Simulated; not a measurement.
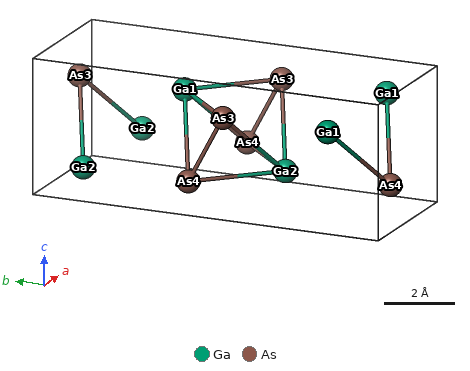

Figure 1. The starting structure (ball-and-stick view of the cell 2 times as large as that of the calculation, set on its symmetry axes, seen at an oblique angle; atoms are numbered from 1 in the order of the input).

**Geometry relaxation, with input and output: GaAs (part 1 of 2)**

System: GaAs (Cmcm, 4 atoms in the cell).
Method: DFT PBE, scalar-relativistic, plane waves, PAW, no spin polarisation.

The structure was made by swapping elements on the sites of another compound; it need not be a known phase. It belongs to a series of runs on one base structure; here: CrB type (Cmcm, No. 63). Figures and captions count atoms from 1; the log counts them from 0 in places.

The input
```yaml
crystal:
  lattice:
    - [2.0797489763, -5.4874457787, 0.0]
    - [2.0797489763, 5.4874457787, 0.0]
    - [0.0, 0.0, 4.1313932367]
  atoms:
    - { symbol: Ga, position: [0.854, 0.146, 0.75] }
    - { symbol: Ga, position: [0.146, 0.854, 0.25] }
    - { symbol: As, position: [0.55, 0.45, 0.75] }
    - { symbol: As, position: [0.45, 0.55, 0.25] }
basis:
  ecutwfc: 420
kpoints:
  mp_grid: { grid: [4, 4, 4] }
hamiltonian:
  xc: pbe
scf:
  occupations: { method: gaussian, width: 0.1 }
  lower_state_search: "off"
output:
  forces: true
  stress: true
  eigenvalues: true
relax:
  adjacent_minimum: "off"
  f_tol: 0.04
  max_steps: 70
  cell: { stress_tol: 0.4 }
```

Command:
```bash
dft run input.yaml --threads 1 --pin off --max-ram 2560MiB --backend cpu --events-out ev --progress --plain --runs-dir out
```

What the program printed
```
Engine: dft, x86_64-unknown-linux-gnu
Pseudopotentials: kind: paw
Pseudopotential: Ga, paw, valence charge 13, recommended cutoff 420 eV (normal), Ga.paw
Pseudopotential: As, paw, valence charge 15, recommended cutoff 420 eV (normal), As.paw
Functional definition: PBE
  parameter kappa = 0.804
  parameter beta = 0.06672455060314922
  exchange = pbe_x(kappa = kappa, mu = beta*pi^2/3)
  correlation = pbe_c(beta = beta)
Crystal: 4 atoms, lattice volume = 94.299 Å³
Basis set: ecut = 420 eV, 1821 PW (Γ), exchange–correlation on 80×80×60 points (8 copies of the dense FFT grid, shifted against one another)
Bands: 34, of which v1, the nominal top of the filled ones, is band 28 counted from 1 (27 counted from 0)
Symmetry: 8 space group operations
Space group: Cmcm (ITA 63), of the structure as read, at distance tolerance 4.6e-5 Å
k-points: 21 of 64
Non-local potential: Ga, projectors of the file, l = 0: 2, l = 1: 2, l = 2: 3, l = 3: 1
Non-local potential: As, projectors of the file, l = 0: 2, l = 1: 2, l = 2: 3, l = 3: 1
PAW form: soft (Blöchl's): semilocal exchange-correlation on the pseudo side does not see the compensation charge
PAW one-centre angular grid: Ga, 590 points (default); XC on 64 Gauss nodes
PAW one-centre angular grid: As, 590 points (default); XC on 64 Gauss nodes
Initial density: superposition of atomic densities (neutral atoms: chi_scale 0, normalization atom), corrected by the library's trained network
Initial wavefunctions: pseudopotential atomic-orbital guess
Functional: x = pbe(κ = 0.804, μ = 0.2195149727645171), c = pbe(β = 0.06672455060314922)
SCF iter   1: F=—  HF=-17276.884398 eV  |F-HF|=—  |Δ(HF+E_count)|=         —  Δρ=4.17e-3  dr2=3.78e-2  ethr=1.77e-3  ⟨swp⟩=5.8  Hψ=2735  notcnv=0
preconditioner: auto → Resta (q_TF=auto, 2.501 Å⁻¹)  ε∞=3.9  [insulator: Δε(μ)=0.120 eV  Ē_g=13.451 eV  σ=0.100 eV  W_gap=0.61  n_scr=26 (ndim 8)  ℏωp=22.9 eV  f_vac=0.008  D(μ)=3.01/eV (n_scr^D=26)  ε∞_Penn≈3.9]
SCF iter   2: F=—  HF=-17276.875782 eV  |F-HF|=—  |Δ(HF+E_count)|=   8.62e-3  Δρ=1.68e-3  dr2=2.41e-3  ethr=6.75e-5  ⟨swp⟩=1.4  Hψ=899  notcnv=0
preconditioner: auto → Kerker (q_TF=auto, 2.501 Å⁻¹)  [metal: Δε(μ)=0.064 eV  Ē_g=13.430 eV  σ=0.100 eV  W_gap=0.35  n_scr=26 (ndim 8)  ℏωp=22.9 eV  f_vac=0.009  D(μ)=3.34/eV (n_scr^D=26)]
SCF iter   3: F=—  HF=-17276.875567 eV  |F-HF|=—  |Δ(HF+E_count)|=   2.15e-4  Δρ=8.27e-4  dr2=6.31e-4  ethr=4.30e-6  ⟨swp⟩=2.1  Hψ=1068  notcnv=0
SCF iter   4: F=—  HF=-17276.875598 eV  |F-HF|=—  |Δ(HF+E_count)|=   3.11e-5  Δρ=3.69e-4  dr2=1.22e-4  ethr=1.13e-6  ⟨swp⟩=2.0  Hψ=1067  notcnv=0
SCF iter   5: F=—  HF=-17276.875557 eV  |F-HF|=—  |Δ(HF+E_count)|=   4.19e-5  Δρ=1.01e-4  dr2=7.54e-6  ethr=2.19e-7  ⟨swp⟩=2.0  Hψ=1067  notcnv=0
SCF iter   6: F=—  HF=-17276.875562 eV  |F-HF|=—  |Δ(HF+E_count)|=   4.92e-6  Δρ=2.87e-5  dr2=8.30e-7  ethr=1.35e-8  ⟨swp⟩=2.0  Hψ=822  notcnv=0
SCF iter   7: F=—  HF=-17276.875562 eV  |F-HF|=—  |Δ(HF+E_count)|=   5.69e-7  Δρ=1.10e-5  dr2=1.83e-7  ethr=1.79e-10  ⟨swp⟩=7.2  Hψ=3131  notcnv=0
SCF iter   8: F=-17276.875562 eV  HF=-17276.875562 eV  |F-HF|=2.67e-8  |Δ(HF+E_count)|=   8.74e-8  Δρ=4.72e-6  dr2=2.08e-8  ethr=1.79e-10  ⟨swp⟩=4.2  Hψ=2620  notcnv=0
SCF 1 converged in 8 iterations: F = -17276.875562 eV  dr2 = 2.08e-8
  greatest PAW one-centre occupation: 0.999 electrons in one spin orbital (limit 2), on the As atom at site 3 (counted from 0), in its partial waves of l = 2
relax step   1: F+E_penalty+E_count = -17276.87556214 eV  Δ(F+E_penalty+E_count) = +0.000e0 eV  max|allowed force component| = 2.815e0 eV/Å  Δτ_max = 0.0000 Å  P = +4.968 GPa  Ω = 94.299 Å³  (8 SCF iters, dr2 threshold 1.00e-7 eV, accepted)
Crystal: 4 atoms, lattice volume = 94.980 Å³
Basis set: ecut = 420 eV, 1833 PW (Γ), exchange–correlation on 80×80×60 points (8 copies of the dense FFT grid, shifted against one another)
Initial density: handed on by an earlier stage of this run
Initial wavefunctions: those handed on with the density
iter 1 solved again at ethr=1.17e-4 eV; its pass at ethr=3.10e-3 eV (dr2=6.53e-2 eV) is discarded
SCF iter   1: F=—  HF=-17277.598003 eV  |F-HF|=—  |Δ(HF+E_count)|=         —  Δρ=8.78e-3  dr2=6.76e-2  ethr=1.17e-4  ⟨swp⟩=1.0  Hψ=3725  notcnv=0
preconditioner: auto → Kerker (q_TF=auto, 2.498 Å⁻¹)  [metal: Δε(μ)=0.010 eV  Ē_g=13.319 eV  σ=0.100 eV  W_gap=0.06  n_scr=26 (ndim 8)  ℏωp=22.9 eV  f_vac=0.007  D(μ)=4.19/eV (n_scr^D=38)]
SCF iter   2: F=—  HF=-17277.584434 eV  |F-HF|=—  |Δ(HF+E_count)|=   1.36e-2  Δρ=4.84e-3  dr2=2.16e-2  ethr=1.17e-4  ⟨swp⟩=2.8  Hψ=1281  notcnv=0
SCF iter   3: F=—  HF=-17277.579915 eV  |F-HF|=—  |Δ(HF+E_count)|=   4.52e-3  Δρ=1.05e-3  dr2=1.29e-3  ethr=3.87e-5  ⟨swp⟩=2.0  Hψ=1420  notcnv=0
SCF iter   4: F=—  HF=-17277.579361 eV  |F-HF|=—  |Δ(HF+E_count)|=   5.55e-4  Δρ=5.57e-4  dr2=2.99e-4  ethr=2.30e-6  ⟨swp⟩=2.0  Hψ=1303  notcnv=0
SCF iter   5: F=—  HF=-17277.579390 eV  |F-HF|=—  |Δ(HF+E_count)|=   2.91e-5  Δρ=1.41e-4  dr2=2.00e-5  ethr=5.34e-7  ⟨swp⟩=2.1  Hψ=1068  notcnv=0
SCF iter   6: F=—  HF=-17277.579391 eV  |F-HF|=—  |Δ(HF+E_count)|=   1.37e-6  Δρ=8.82e-5  dr2=7.39e-6  ethr=3.57e-8  ⟨swp⟩=2.1  Hψ=1143  notcnv=0
SCF iter   7: F=—  HF=-17277.579390 eV  |F-HF|=—  |Δ(HF+E_count)|=   1.21e-6  Δρ=3.46e-5  dr2=1.48e-6  ethr=1.32e-8  ⟨swp⟩=2.0  Hψ=1075  notcnv=0
SCF iter   8: F=-17277.579390 eV  HF=-17277.579390 eV  |F-HF|=8.27e-9  |Δ(HF+E_count)|=   1.52e-7  Δρ=9.27e-6  dr2=1.13e-7  ethr=7.14e-10  ⟨swp⟩=5.8  Hψ=3035  notcnv=0
SCF 2 converged in 8 iterations: F = -17277.579390 eV  dr2 = 1.13e-7
relax step   2: F+E_penalty+E_count = -17277.57938996 eV  Δ(F+E_penalty+E_count) = -7.038e-1 eV  max|allowed force component| = 7.809e-1 eV/Å  Δτ_max = 0.1801 Å  P = -0.423 GPa  Ω = 94.980 Å³  energy of the carried Pulay correction = -1.142e-4 eV  (8 SCF iters, dr2 threshold 4.00e-7 eV, accepted)
Crystal: 4 atoms, lattice volume = 91.081 Å³
Basis set: ecut = 420 eV, 1765 PW (Γ), exchange–correlation on 80×80×60 points (8 copies of the dense FFT grid, shifted against one another)
iter 1 solved again at ethr=6.48e-5 eV; its pass at ethr=3.10e-3 eV (dr2=3.63e-2 eV) is discarded
SCF iter   1: F=—  HF=-17277.765117 eV  |F-HF|=—  |Δ(HF+E_count)|=         —  Δρ=7.03e-3  dr2=3.67e-2  ethr=6.48e-5  ⟨swp⟩=2.0  Hψ=4385  notcnv=0
preconditioner: auto → Kerker (q_TF=auto, 2.516 Å⁻¹)  [metal: Δε(μ)=0.045 eV  Ē_g=13.406 eV  σ=0.100 eV  W_gap=0.24  n_scr=26 (ndim 8)  ℏωp=23.3 eV  f_vac=0.001  D(μ)=3.02/eV (n_scr^D=26)]
SCF iter   2: F=—  HF=-17277.758335 eV  |F-HF|=—  |Δ(HF+E_count)|=   6.78e-3  Δρ=4.20e-3  dr2=1.39e-2  ethr=6.48e-5  ⟨swp⟩=1.2  Hψ=726  notcnv=0
SCF iter   3: F=—  HF=-17277.756068 eV  |F-HF|=—  |Δ(HF+E_count)|=   2.27e-3  Δρ=7.42e-4  dr2=7.00e-4  ethr=2.48e-5  ⟨swp⟩=2.0  Hψ=1409  notcnv=0
SCF iter   4: F=—  HF=-17277.755965 eV  |F-HF|=—  |Δ(HF+E_count)|=   1.03e-4  Δρ=3.80e-4  dr2=2.17e-4  ethr=1.25e-6  ⟨swp⟩=2.0  Hψ=1292  notcnv=0
SCF iter   5: F=—  HF=-17277.755953 eV  |F-HF|=—  |Δ(HF+E_count)|=   1.21e-5  Δρ=1.82e-4  dr2=4.45e-5  ethr=3.87e-7  ⟨swp⟩=2.0  Hψ=1092  notcnv=0
SCF iter   6: F=—  HF=-17277.755936 eV  |F-HF|=—  |Δ(HF+E_count)|=   1.68e-5  Δρ=8.50e-5  dr2=1.08e-5  ethr=7.94e-8  ⟨swp⟩=2.0  Hψ=1296  notcnv=0
SCF iter   7: F=—  HF=-17277.755934 eV  |F-HF|=—  |Δ(HF+E_count)|=   2.65e-6  Δρ=3.47e-5  dr2=2.48e-6  ethr=1.93e-8  ⟨swp⟩=2.0  Hψ=1291  notcnv=0
SCF iter   8: F=-17277.755934 eV  HF=-17277.755934 eV  |F-HF|=3.91e-9  |Δ(HF+E_count)|=   9.19e-8  Δρ=1.01e-5  dr2=1.84e-7  ethr=7.14e-10  ⟨swp⟩=3.9  Hψ=3368  notcnv=0
the search or the solves at the SCF's close seem to have found levels that the self-consistency loop had missed (the run counts 1). By its estimate they hold under 1e-12 electrons; where the run keeps them, the occupations were computed again with them
SCF 3 converged in 8 iterations: F = -17277.755934 eV  dr2 = 1.84e-7
relax step   3: F+E_penalty+E_count = -17277.75593359 eV  Δ(F+E_penalty+E_count) = -1.765e-1 eV  max|allowed force component| = 1.066e-1 eV/Å  Δτ_max = 0.1214 Å  P = -1.418 GPa  Ω = 91.081 Å³  energy of the carried Pulay correction = +5.514e-4 eV  (8 SCF iters, dr2 threshold 4.00e-7 eV, accepted)
Crystal: 4 atoms, lattice volume = 84.064 Å³
Basis set: ecut = 420 eV, 1649 PW (Γ), exchange–correlation on 80×80×60 points (8 copies of the dense FFT grid, shifted against one another)
iter 1 solved again at ethr=3.81e-5 eV; its pass at ethr=3.10e-3 eV (dr2=2.13e-2 eV) is discarded
SCF iter   1: F=—  HF=-17277.828646 eV  |F-HF|=—  |Δ(HF+E_count)|=         —  Δρ=6.24e-3  dr2=2.17e-2  ethr=3.81e-5  ⟨swp⟩=2.0  Hψ=4269  notcnv=0
preconditioner: auto → Resta (q_TF=auto, 2.550 Å⁻¹)  ε∞=4.2  [insulator: Δε(μ)=0.141 eV  Ē_g=13.689 eV  σ=0.100 eV  W_gap=0.66  n_scr=26 (ndim 8)  ℏωp=24.3 eV  f_vac=0.000  D(μ)=1.47/eV (n_scr^D=8)  ε∞_Penn≈4.2]
SCF iter   2: F=—  HF=-17277.825006 eV  |F-HF|=—  |Δ(HF+E_count)|=   3.64e-3  Δρ=3.48e-3  dr2=5.88e-3  ethr=3.81e-5  ⟨swp⟩=1.4  Hψ=728  notcnv=0
SCF iter   3: F=—  HF=-17277.824675 eV  |F-HF|=—  |Δ(HF+E_count)|=   3.32e-4  Δρ=5.05e-4  dr2=1.92e-4  ethr=1.05e-5  ⟨swp⟩=2.0  Hψ=1106  notcnv=0
SCF iter   4: F=—  HF=-17277.824656 eV  |F-HF|=—  |Δ(HF+E_count)|=   1.91e-5  Δρ=2.15e-4  dr2=2.48e-5  ethr=3.42e-7  ⟨swp⟩=2.0  Hψ=1301  notcnv=0
SCF iter   5: F=—  HF=-17277.824644 eV  |F-HF|=—  |Δ(HF+E_count)|=   1.14e-5  Δρ=5.73e-5  dr2=3.45e-6  ethr=4.42e-8  ⟨swp⟩=2.0  Hψ=1301  notcnv=0
SCF iter   6: F=—  HF=-17277.824645 eV  |F-HF|=—  |Δ(HF+E_count)|=   4.00e-7  Δρ=2.41e-5  dr2=4.42e-7  ethr=6.16e-9  ⟨swp⟩=2.0  Hψ=1300  notcnv=0
SCF iter   7: F=-17277.824644 eV  HF=-17277.824644 eV  |F-HF|=1.52e-8  |Δ(HF+E_count)|=   1.05e-7  Δρ=9.14e-6  dr2=5.13e-8  ethr=7.14e-10  ⟨swp⟩=7.3  Hψ=3777  notcnv=0
SCF 4 converged in 7 iterations: F = -17277.824644 eV  dr2 = 5.13e-8
relax step   4: F+E_penalty+E_count = -17277.82464446 eV  Δ(F+E_penalty+E_count) = -6.871e-2 eV  max|allowed force component| = 1.470e-1 eV/Å  Δτ_max = 0.0773 Å  P = -0.091 GPa  Ω = 84.064 Å³  energy of the carried Pulay correction = +1.822e-3 eV  (7 SCF iters, dr2 threshold 4.00e-7 eV, accepted)
Crystal: 4 atoms, lattice volume = 80.747 Å³
Basis set: ecut = 420 eV, 1587 PW (Γ), exchange–correlation on 80×80×60 points (8 copies of the dense FFT grid, shifted against one another)
iter 1 solved again at ethr=6.69e-6 eV; its pass at ethr=3.10e-3 eV (dr2=3.75e-3 eV) is discarded
SCF iter   1: F=—  HF=-17277.828720 eV  |F-HF|=—  |Δ(HF+E_count)|=         —  Δρ=2.71e-3  dr2=3.56e-3  ethr=6.69e-6  ⟨swp⟩=2.0  Hψ=4195  notcnv=0
preconditioner: auto → Kerker (q_TF=auto, 2.567 Å⁻¹)  [metal: Δε(μ)=0.059 eV  Ē_g=13.858 eV  σ=0.100 eV  W_gap=0.32  n_scr=26 (ndim 8)  ℏωp=24.8 eV  f_vac=0.000  D(μ)=1.42/eV (n_scr^D=8)]
SCF iter   2: F=—  HF=-17277.828574 eV  |F-HF|=—  |Δ(HF+E_count)|=   1.47e-4  Δρ=1.66e-3  dr2=1.62e-3  ethr=6.36e-6  ⟨swp⟩=1.0  Hψ=714  notcnv=0
SCF iter   3: F=—  HF=-17277.828569 eV  |F-HF|=—  |Δ(HF+E_count)|=   4.38e-6  Δρ=2.57e-4  dr2=6.97e-5  ethr=2.89e-6  ⟨swp⟩=3.0  Hψ=1324  notcnv=0
SCF iter   4: F=—  HF=-17277.828555 eV  |F-HF|=—  |Δ(HF+E_count)|=   1.40e-5  Δρ=1.17e-4  dr2=1.96e-5  ethr=1.25e-7  ⟨swp⟩=2.0  Hψ=1089  notcnv=0
SCF iter   5: F=—  HF=-17277.828550 eV  |F-HF|=—  |Δ(HF+E_count)|=   5.35e-6  Δρ=4.08e-5  dr2=2.31e-6  ethr=3.50e-8  ⟨swp⟩=2.0  Hψ=1093  notcnv=0
SCF iter   6: F=—  HF=-17277.828549 eV  |F-HF|=—  |Δ(HF+E_count)|=   6.96e-7  Δρ=2.25e-5  dr2=7.25e-7  ethr=7.14e-10  ⟨swp⟩=8.1  Hψ=4037  notcnv=0
SCF iter   7: F=-17277.828549 eV  HF=-17277.828549 eV  |F-HF|=3.24e-8  |Δ(HF+E_count)|=   1.86e-8  Δρ=5.51e-6  dr2=6.77e-8  ethr=7.14e-10  ⟨swp⟩=6.0  Hψ=3291  notcnv=0
SCF 5 converged in 7 iterations: F = -17277.828549 eV  dr2 = 6.77e-8
relax step   5: F+E_penalty+E_count = -17277.82854913 eV  Δ(F+E_penalty+E_count) = -3.905e-3 eV  max|allowed force component| = 1.444e-1 eV/Å  Δτ_max = 0.0517 Å  P = +1.223 GPa  Ω = 80.747 Å³  energy of the carried Pulay correction = +2.459e-3 eV  (7 SCF iters, dr2 threshold 4.00e-7 eV, accepted)
Crystal: 4 atoms, lattice volume = 80.825 Å³
Basis set: ecut = 420 eV, 1599 PW (Γ), exchange–correlation on 80×80×60 points (8 copies of the dense FFT grid, shifted against one another)
iter 1 solved again at ethr=4.07e-5 eV; its pass at ethr=3.10e-3 eV (dr2=2.28e-2 eV) is discarded
SCF iter   1: F=—  HF=-17277.827895 eV  |F-HF|=—  |Δ(HF+E_count)|=         —  Δρ=5.87e-3  dr2=2.31e-2  ethr=4.07e-5  ⟨swp⟩=2.0  Hψ=3811  notcnv=0
preconditioner: auto → Kerker (q_TF=auto, 2.566 Å⁻¹)  [metal: Δε(μ)=0.096 eV  Ē_g=13.866 eV  σ=0.100 eV  W_gap=0.49  n_scr=26 (ndim 8)  ℏωp=24.8 eV  f_vac=0.000  D(μ)=2.12/eV (n_scr^D=12)]
SCF iter   2: F=—  HF=-17277.824358 eV  |F-HF|=—  |Δ(HF+E_count)|=   3.54e-3  Δρ=3.24e-3  dr2=8.04e-3  ethr=4.07e-5  ⟨swp⟩=1.1  Hψ=717  notcnv=0
SCF iter   3: F=—  HF=-17277.823310 eV  |F-HF|=—  |Δ(HF+E_count)|=   1.05e-3  Δρ=5.45e-4  dr2=2.56e-4  ethr=1.44e-5  ⟨swp⟩=2.0  Hψ=1097  notcnv=0
SCF iter   4: F=—  HF=-17277.823296 eV  |F-HF|=—  |Δ(HF+E_count)|=   1.45e-5  Δρ=3.15e-4  dr2=8.13e-5  ethr=4.57e-7  ⟨swp⟩=2.0  Hψ=1295  notcnv=0
SCF iter   5: F=—  HF=-17277.823252 eV  |F-HF|=—  |Δ(HF+E_count)|=   4.32e-5  Δρ=7.84e-5  dr2=1.60e-5  ethr=1.45e-7  ⟨swp⟩=2.5  Hψ=1058  notcnv=0
SCF iter   6: F=—  HF=-17277.823253 eV  |F-HF|=—  |Δ(HF+E_count)|=   7.91e-7  Δρ=4.20e-5  dr2=2.61e-6  ethr=2.86e-8  ⟨swp⟩=2.0  Hψ=1301  notcnv=0
SCF iter   7: F=—  HF=-17277.823253 eV  |F-HF|=—  |Δ(HF+E_count)|=   7.51e-7  Δρ=2.24e-5  dr2=4.05e-7  ethr=4.65e-9  ⟨swp⟩=2.0  Hψ=1302  notcnv=0
SCF iter   8: F=-17277.823253 eV  HF=-17277.823253 eV  |F-HF|=6.45e-9  |Δ(HF+E_count)|=  8.22e-10  Δρ=6.46e-6  dr2=6.29e-8  ethr=7.14e-10  ⟨swp⟩=5.2  Hψ=2957  notcnv=0
SCF 6 converged in 8 iterations: F = -17277.823253 eV  dr2 = 6.29e-8
relax step   6: F+E_penalty+E_count = -17277.82325252 eV  Δ(F+E_penalty+E_count) = +5.297e-3 eV  max|allowed force component| = 9.363e-2 eV/Å  Δτ_max = 0.0733 Å  P = +0.018 GPa  Ω = 80.825 Å³  energy of the carried Pulay correction = +2.444e-3 eV  (8 SCF iters, dr2 threshold 4.00e-7 eV, rejected (line search))
Crystal: 4 atoms, lattice volume = 82.186 Å³
Basis set: ecut = 420 eV, 1607 PW (Γ), exchange–correlation on 80×80×60 points (8 copies of the dense FFT grid, shifted against one another)
iter 1 solved again at ethr=1.37e-5 eV; its pass at ethr=3.10e-3 eV (dr2=7.68e-3 eV) is discarded
```

The PBE cell relaxation behind this (4 atoms in its input) took 19 s of wall time on one thread of Intel Xeon 6975P-C (Granite Rapids), with a peak memory of 0.45 GiB. The host was shared, so the time is rough. The program was a development build.
